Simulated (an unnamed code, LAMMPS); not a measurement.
# Liquid Na2CO3 at 1100 K (108 atoms): a short ab initio trajectory, part 3 of 3

Aim: follow liquid Na2CO3 at 1100 K (108 atoms) for a short time with forces from DFT, then look at structure and electrons in the last frame.

unnamed code; Kohn-Sham DFT, PBE, PAW (set soft_2), plane waves.

The cell: 18 C, 54 O and 36 Na. The starting topology of bonds comes from the classical model. Only the Γ point is sampled, in a cell whose shortest periodic width is 12 Å.

So far, density (g/cm³): step 5 (local order late in the run) 1.99.

### 6. Single point at the last frame

The last frame is solved once more, with the analyses that the dynamics left out.

input.yaml reads:

```yaml
crystal:
  lattice:
    - [11.6842, 0.0, 0.0]
    - [0.0, 11.6842, 0.0]
    - [0.0, 0.0, 11.6842]
  atoms:
    - { symbol: C, position: [0.59449, 0.7225, 0.03731] }
    - { symbol: O, position: [0.67755, 0.80278, 0.07859] }
    - { symbol: O, position: [0.5944, 0.65068, 0.95564] }
    - { symbol: O, position: [0.50882, 0.7206, 0.11075] }
    - { symbol: C, position: [0.43268, 0.78253, 0.71363] }
    - { symbol: O, position: [0.33106, 0.74676, 0.75371] }
    - { symbol: O, position: [0.51523, 0.82416, 0.78282] }
    - { symbol: O, position: [0.4537, 0.75123, 0.6096] }
    - { symbol: C, position: [0.50468, 0.57142, 0.32104] }
    - { symbol: O, position: [0.58065, 0.63692, 0.36503] }
    - { symbol: O, position: [0.52368, 0.48369, 0.24258] }
    - { symbol: O, position: [0.3967, 0.58928, 0.35465] }
    - { symbol: C, position: [0.23304, 0.30996, 0.22584] }
    - { symbol: O, position: [0.14944, 0.23908, 0.19202] }
    - { symbol: O, position: [0.23286, 0.41638, 0.20476] }
    - { symbol: O, position: [0.29652, 0.26549, 0.30951] }
    - { symbol: C, position: [0.63459, 0.33809, 0.89162] }
    - { symbol: O, position: [0.57757, 0.33129, 0.98439] }
    - { symbol: O, position: [0.67713, 0.44434, 0.85883] }
    - { symbol: O, position: [0.67242, 0.25452, 0.8272] }
    - { symbol: C, position: [0.82223, 0.84371, 0.45104] }
    - { symbol: O, position: [0.82047, 0.84894, 0.34546] }
    - { symbol: O, position: [0.80082, 0.74326, 0.49459] }
    - { symbol: O, position: [0.86146, 0.93142, 0.51278] }
    - { symbol: C, position: [0.15634, 0.83571, 0.13503] }
    - { symbol: O, position: [0.06614, 0.78845, 0.16931] }
    - { symbol: O, position: [0.18185, 0.94886, 0.15964] }
    - { symbol: O, position: [0.23412, 0.77491, 0.08714] }
    - { symbol: C, position: [0.24798, 0.51669, 0.93013] }
    - { symbol: O, position: [0.23955, 0.41652, 0.88406] }
    - { symbol: O, position: [0.32189, 0.54793, 0.98549] }
    - { symbol: O, position: [0.17186, 0.58683, 0.8964] }
    - { symbol: C, position: [0.01928, 0.26586, 0.71169] }
    - { symbol: O, position: [0.98938, 0.15635, 0.71123] }
    - { symbol: O, position: [0.11408, 0.30497, 0.64564] }
    - { symbol: O, position: [0.9409, 0.33746, 0.74471] }
    - { symbol: C, position: [0.49039, 0.97925, 0.33453] }
    - { symbol: O, position: [0.49989, 0.08392, 0.28208] }
    - { symbol: O, position: [0.58375, 0.94509, 0.38617] }
    - { symbol: O, position: [0.40447, 0.90485, 0.33393] }
    - { symbol: C, position: [0.33112, 0.065, 0.96047] }
    - { symbol: O, position: [0.36171, 0.1507, 0.02029] }
    - { symbol: O, position: [0.38991, 0.97368, 0.96213] }
    - { symbol: O, position: [0.2353, 0.06334, 0.88276] }
    - { symbol: C, position: [0.85736, 0.14555, 0.0744] }
    - { symbol: O, position: [0.92326, 0.16316, 0.98146] }
    - { symbol: O, position: [0.7757, 0.2157, 0.08164] }
    - { symbol: O, position: [0.87231, 0.07361, 0.15532] }
    - { symbol: C, position: [0.78032, 0.33709, 0.44312] }
    - { symbol: O, position: [0.82378, 0.24236, 0.49456] }
    - { symbol: O, position: [0.75648, 0.43546, 0.51227] }
    - { symbol: O, position: [0.7601, 0.33298, 0.3334] }
    - { symbol: C, position: [0.90024, 0.50591, 0.07844] }
    - { symbol: O, position: [0.93343, 0.5162, 0.97689] }
    - { symbol: O, position: [0.93088, 0.41682, 0.13666] }
    - { symbol: O, position: [0.83724, 0.58752, 0.13107] }
    - { symbol: C, position: [0.19065, 0.99382, 0.53979] }
    - { symbol: O, position: [0.14935, 0.89128, 0.54179] }
    - { symbol: O, position: [0.28321, 0.02448, 0.61417] }
    - { symbol: O, position: [0.15482, 0.0676, 0.46278] }
    - { symbol: C, position: [0.44473, 0.36978, 0.60592] }
    - { symbol: O, position: [0.48701, 0.2769, 0.56519] }
    - { symbol: O, position: [0.49674, 0.43822, 0.68442] }
    - { symbol: O, position: [0.34548, 0.4029, 0.58332] }
    - { symbol: C, position: [0.10823, 0.5838, 0.45629] }
    - { symbol: O, position: [0.03759, 0.50794, 0.39038] }
    - { symbol: O, position: [0.09697, 0.59199, 0.56495] }
    - { symbol: O, position: [0.16923, 0.657, 0.40579] }
    - { symbol: C, position: [0.87698, 0.84867, 0.83576] }
    - { symbol: O, position: [0.97757, 0.85616, 0.78721] }
    - { symbol: O, position: [0.85651, 0.76696, 0.90516] }
    - { symbol: O, position: [0.80131, 0.93956, 0.81802] }
    - { symbol: Na, position: [0.33117, 0.17339, 0.48757] }
    - { symbol: Na, position: [0.05557, 0.9338, 0.30217] }
    - { symbol: Na, position: [0.0832, 0.72729, 0.93983] }
    - { symbol: Na, position: [0.49554, 0.51954, 0.8723] }
    - { symbol: Na, position: [0.0663, 0.04944, 0.01473] }
    - { symbol: Na, position: [0.33016, 0.61672, 0.16601] }
    [... 24 atom lines left out ...]
    - { symbol: Na, position: [0.71985, 0.07665, 0.44079] }
    - { symbol: Na, position: [0.71222, 0.41387, 0.14847] }
    - { symbol: Na, position: [0.38264, 0.77267, 0.9572] }
    - { symbol: Na, position: [0.64265, 0.92764, 0.9245] }
    - { symbol: Na, position: [0.80263, 0.6133, 0.34786] }
    - { symbol: Na, position: [0.03879, 0.77244, 0.62184] }
kpoints:
  mp_grid: { grid: [1, 1, 1] }
hamiltonian:
  xc: pbe
scf:
  occupations: { method: fixed }
output:
  forces: true
  stress: true
  populations: true
  dos:
    method: { smearing: { sigma: 0.1 } }
    de: 0.1
    projected: { site_lists: { C: [C], Na: [Na], O: [O] } }
  eigenvalues: true
  write_density: true
  write_potential: true
  volumetric_format: npy
```

The run is started by

```bash
> dft run input.yaml --threads 4 --pin off --max-ram 8192MiB --backend cpu --events-out ev --progress --plain --runs-dir out
```

Numbers of over 12 decimals in the logs are rounded to 6 here.

The log of the run:

```text
[...]
Crystal: 108 atoms, lattice volume = 1595.133 Å³
Basis set: ecut = 420 eV, 31343 PW (Γ), exchange–correlation on 160×160×160 points (8 copies of the dense FFT grid, shifted against one another)
Bands: 468, of which v1, the nominal top of the filled ones, is band 360 counted from 1 (359 counted from 0)
Symmetry: 1 space group operations
[...]
k-points: 1
[...]
SCF iter   1: F=—  HF=-88702.952273 eV  |F-HF|=—  |Δ(HF+E_count)|=         —  Δρ=2.68e-3  dr2=2.45e-1  ethr=1.77e-3  ⟨swp⟩=5.0  Hψ=1575  notcnv=0  defer=105
[...]
SCF iter  10: F=-88702.897096 eV  HF=-88702.897096 eV  |F-HF|=2.33e-8  |Δ(HF+E_count)|=   1.49e-7  Δρ=2.21e-6  dr2=7.20e-8  ethr=1.39e-11  ⟨swp⟩=18.0  Hψ=3807  notcnv=0
SCF 1 converged in 10 iterations: F = -88702.897096 eV  dr2 = 7.20e-8
[...]
WARN: The input density's exchange-correlation potential varies sharply where the density is thin. Do not read a vacuum level from v_tot or v_xc, or from such a field of the output density. On a cell that repeats whose density bears no net charge and no dipole along the vacuum's axis use v_es (v_loc + v_h of the components); [...]
SCF converged after 10 iterations
Free energy (F): -88702.897096 eV
[...]
Internal energy: -88702.897096 eV  (E = F + TS)
E sigma→0 (E₀):  -88702.897096 eV
Fermi energy:    3.132448 eV
[...]
--- Forces (eV/Å), atoms counted from 1 ---
  atom   1  C     -0.72213590     1.18132786     4.79947092
  atom   2  O     -1.41649673    -1.92310326    -2.62482251
  atom   3  O      1.09498112     1.63984406    -0.30318848
  atom   4  O     -0.04442263    -0.00146289    -1.10813045
  atom   5  C      0.84805253    -2.76822014     1.33508475
  atom   6  O      1.25977392     1.51193191     0.49850308
  atom   7  O     -2.08690883     0.14066569    -1.92075604
  atom   8  O      0.72914371     0.50622311    -0.38905036
  atom   9  C     -1.09985138    -1.93281211    -1.25580337
  atom  10  O      0.51405139    -2.12841105     0.21153331
  atom  11  O     -0.18238121     2.10244178     2.36565563
  atom  12  O      1.08168842    -0.22529617    -0.30096382
  atom  13  C     -3.13170782    -2.87572439     3.52032574
  atom  14  O      1.21296559     1.31251682    -0.85071869
[...]
atom 107  Na    -0.23832742    -0.37424333     0.17465455
  atom 108  Na    -0.68463588    -0.21055577    -0.10677753
  max |Σ_I F_I| component: 2.47e-4 eV/Å
--- Stress (GPa, compression-positive) ---
       -0.233512      -1.148502      -0.658241
       -1.148501      -2.012663      -1.388648
       -0.658241      -1.388649      -0.279899
  P = ⅓ Tr σ = -0.8420 GPa (-8.420 kbar)
--- Band table (eV) ---
[...]
--- Löwdin populations: 108 sites ---
  site symbol       q [e]
     0      C      3.3957
     1      O      6.7383
     2      O      6.5852
[...]
107     Na      8.2006
  spilling = 0.006233 (of n_electrons = 720.000000)
```

It took 32 s on 4 threads of Arm Neoverse V2, shared host; peak memory 2.2 GiB.

The program notes that the exchange-correlation potential is rough where the density is thin.

Read from the output:

- free energy: -88702.8971 eV
- free energy per atom: -821.3231 eV/atom
- SCF cycles: 10
- pressure: -0.842 GPa
- r.m.s. force component: 1.536 eV/Å
- longest force: 12.52 eV/Å
- Fermi energy: 3.132 eV
- gap (highest filled to lowest empty level): 1.829 eV
- spilling of the projection: 0.006233

Neighbours are counted within 3.09 Å (O-Na), 1.73 Å (O-C), the cutoffs taken from the dynamics.

Length of the force by element and coordination:

```
element  coordination  atoms  mean length of the force (eV/Å)  spread   least   most
      C           all     18                             3.39    2.10   0.929   10.5
     Na           all     36                            0.730   0.414  0.0723   1.90
     Na             3      1                            0.675       0   0.675  0.675
     Na             4      9                            0.716   0.379   0.286   1.70
     Na             5     11                            0.555   0.280  0.0723   1.01
     Na             6     13                            0.908   0.479   0.202   1.90
     Na             7      2                            0.614   0.352   0.261  0.966
      O           all     54                             2.30    1.76   0.169   12.5
      O             2      1                             1.97       0    1.97   1.97
      O             3      4                             1.86   0.603   0.854   2.46
      O             4     23                             2.12    1.20   0.330   4.52
      O             5     22                             2.61    2.40   0.169   12.5
      O             6      4                             2.12   0.748    1.42   3.36
```

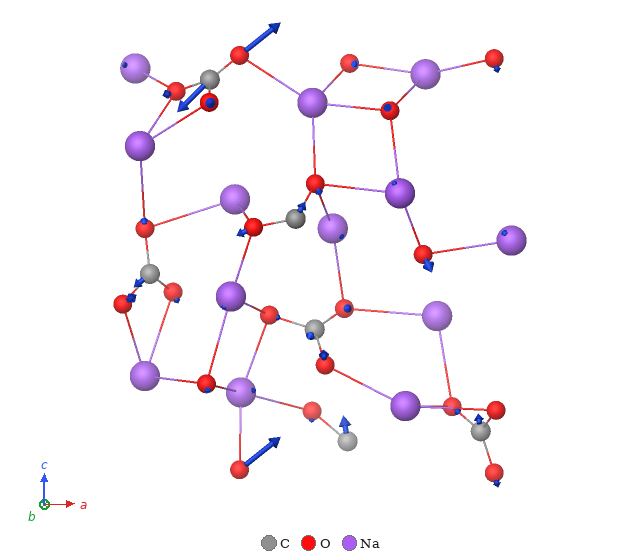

Forces as arrows; the longest in the cell is 12.5 eV/Å. Drawn is a slice 4 Å thick, seen along the normal of the ac plane.

Löwdin charges by element and coordination (they lack the spilled electrons, 0.042 e an atom on average):

```
element  coordination  atoms  mean charge (e)  spread   least    most
      C           all     18            0.624  0.0258   0.587   0.676
     Na           all     36            0.790  0.0112   0.770   0.818
     Na             3      1            0.793       0   0.793   0.793
     Na             4      9            0.796  0.0105   0.782   0.817
     Na             5     11            0.795  0.0103   0.782   0.818
     Na             6     13            0.783   0.007   0.770   0.794
     Na             7      2            0.774  1.0e-4   0.774   0.774
      O           all     54           -0.651  0.0545  -0.789  -0.543
      O             2      1           -0.595       0  -0.595  -0.595
      O             3      4           -0.646  0.0455  -0.705  -0.578
      O             4     23           -0.640  0.0495  -0.735  -0.565
      O             5     22           -0.666  0.0576  -0.789  -0.543
      O             6      4           -0.654  0.0543  -0.731  -0.597
```

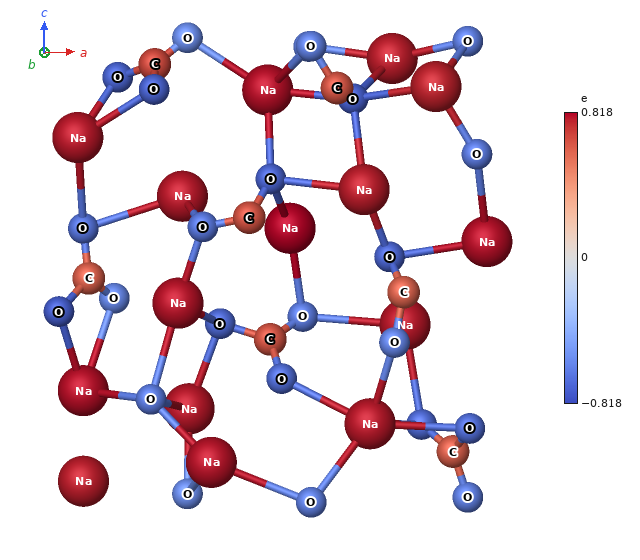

Atoms coloured by Löwdin charge. Drawn is a slice 4 Å thick, seen along the normal of the ac plane. Bonds to atoms that aren't drawn are left out.

States in the cell by windows of 1 eV, zero at the Fermi level; the larger projections on atomic orbitals stand beside the total:

```
from (eV)  to (eV)  total   O p  Na s   C p  O s
      -18      -17    2.1   0.0   0.0   0.4  1.6
      -17      -10    0.0   0.0   0.0   0.0  0.0
      -10       -9    6.8   3.7   0.3   0.0  1.9
       -9       -8   25.1  13.8   0.9   0.2  7.1
       -8       -7   40.2  25.3   0.8   8.1  4.9
       -7       -6   58.8  37.3   0.7  14.1  5.8
       -6       -5   13.1   8.1   0.1   3.6  1.1
       -5       -4    0.0   0.0   0.0   0.0  0.0
       -4       -3   52.7  49.8   1.8   0.2  0.2
       -3       -2   76.1  73.5   1.1   0.2  0.1
       -2       -1   39.1  38.3   0.2   0.1  0.0
       -1        0   11.4  11.3   0.1   0.0  0.0
        0        1    0.6   0.6   0.0   0.0  0.0
        1        2    2.0   0.1   1.4   0.1  0.4
        2        3    7.6   1.6   3.4   1.5  0.4
        3        4   22.6   4.9   9.2   5.3  1.0
        4        5   33.8   8.0  11.5   8.9  1.0
```

With fixed occupations the program's Fermi level is the highest filled level; weight inside the gap is the broadening of levels at its edges.

Between -26 and -18 eV lie 322 more states.

The stored curve holds about 648 of the 720 electrons; the rest, give or take the few that broadening carries across the Fermi level, lie in deeper levels below its range.

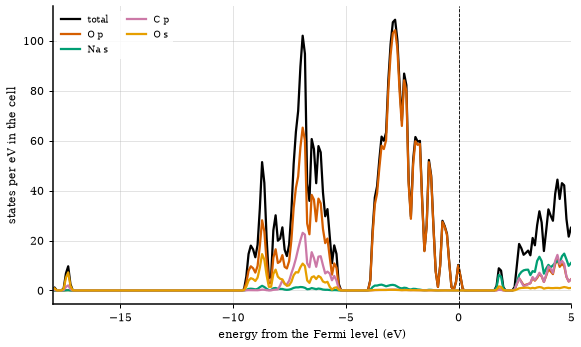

Total and projected density of states, with the broadening of the input.

The levels nearest the highest filled one (over half full), pooled over k-points and spins:

```
level less the highest filled one (eV)  occupation
                                -0.725           2
                                -0.709           2
                                -0.642           2
                                -0.527           2
                                -0.475           2
                                     0           2
                                  1.83           0
                                  2.64           0
                                  2.73           0
                                  2.85           0
                                  3.00           0
                                  3.12           0
```

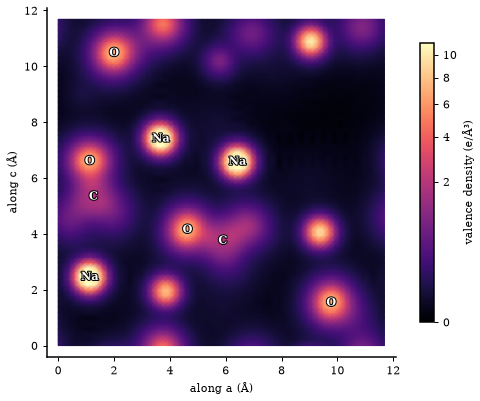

Valence density in the ac plane at fractional y = 0.581, with atoms of C and O and Na within 0.2 Å of it. It is the smooth field of the valence electrons, not physical close to the nuclei. The colour scale is stretched toward low values.

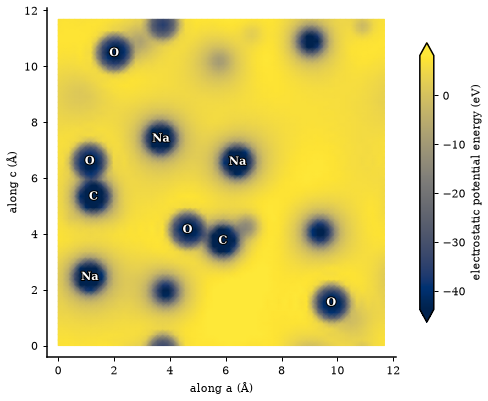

Electrostatic potential energy in the ac plane at fractional y = 0.581, with atoms of C and O and Na within 0.2 Å of it. With pseudopotentials it is smooth inside the atoms' cores, unlike the true potential.

Mean Löwdin charges: C +0.62, Na +0.79, O -0.65 e (they miss 0.62 % of the electrons, so they add up to more than the cell's charge). The largest share in the top eV of filled states is O p (99 % of the projected weight), and in the lowest eV of empty states Na s (49 % of the projected weight).

Local excerpt of 8 atoms (numbers count through the whole input) about O44, whose charge lies farthest from its element's mean; x, y, z are measured from there.

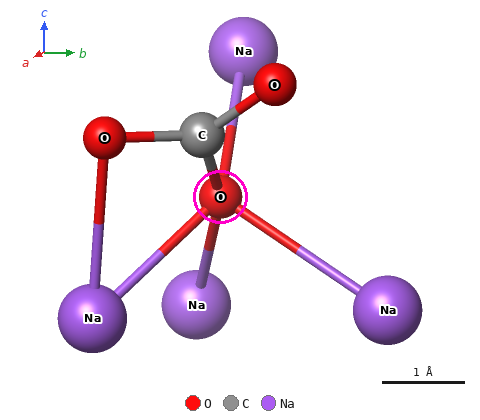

The atoms of the table, within 2.5 Å (arrows a, b, c point along x, y, z); some may hide others; the central atom is ringed.

```
 atom      x      y      z  distance (Å)  bonds  Löwdin charge (e)     Fx     Fy  Fz (eV/Å)
  O44   0.00   0.00   0.00          0.00      5              -0.79   1.37   1.18       1.92
  C41   1.12   0.02   0.91          1.44      3               0.65  -0.57  -1.04      -1.28
 Na94  -1.50  -0.65  -1.54          2.25      5               0.79  -0.21  -0.13       0.04
 Na81   1.20  -1.34  -1.39          2.27      5               0.81   0.46   0.03       0.90
  O43   1.81  -1.05   0.93          2.28      4              -0.58   0.22  -0.23      -0.48
  O42   1.48   1.02   1.61          2.41      4              -0.60  -0.99   0.97      -0.04
 Na77  -1.97  -0.16   1.54          2.51      4               0.78   0.53  -0.18       0.55
Na101   0.19   2.14  -1.32          2.52      4               0.81   0.34   0.18       0.17
```

The column of bonds counts only the pairs O-Na within 3.09 Å, O-C within 1.73 Å; other neighbours, such as metal atoms beside each other in a compound, aren't counted, and periodic images can show an atom twice.

### 7. Outcome

```json
{
  "mean temperature, second half": "1224 K",
  "temperature swing, second half": "123.2 K",
  "slope of the conserved energy against time, by least squares": "-0.854 meV/atom/ps",
  "free energy per atom": "-821.3231 eV/atom",
  "pressure": "-0.842 GPa",
  "r.m.s. force component": "1.536 eV/Å",
  "gap (highest filled to lowest empty level)": "1.829 eV",
  "wall time of the 3 DFT runs": "39 min"
}
```

What this shows: Over the second half of 176 fs the temperature averages 1224 K with swings of 123 K r.m.s. The conserved energy stays within 0.83 meV/atom, peak to peak. The count of bonds goes from 245 in the first frame to 240 in the last, by one set of cutoffs: 48 pairs passed out of them and 43 came within. The run spans 0.18 ps, too short for its means to be equilibrium values. With the cutoffs above, all C atoms have 3, 36 % of Na atoms have 6 and 43 % of O atoms have 4 bonded neighbours. The highest filled and lowest empty levels differ by 1.83 eV (at Γ alone); a semilocal functional tends to put such gaps too low. In a disordered cell it changes from sample to sample and from frame to frame.

What to keep in mind: The network of bonds at the start is that of the classical potential that made the cell; in DFT 48 of its 245 bonded pairs passed out of the cutoffs and 43 came within them. The pressure of a single frame lacks the kinetic term, about 1.1 GPa here.

[Logs are printed without paths, hosts, clocks, repeated set-up lines and the standing remarks that a program may print on its own settings, such as how far it seeks lower states.]

[Hosts, paths, dates, database ids (printed as entryN), source tags and the programs' standing remarks are cut or masked in the printed files.]
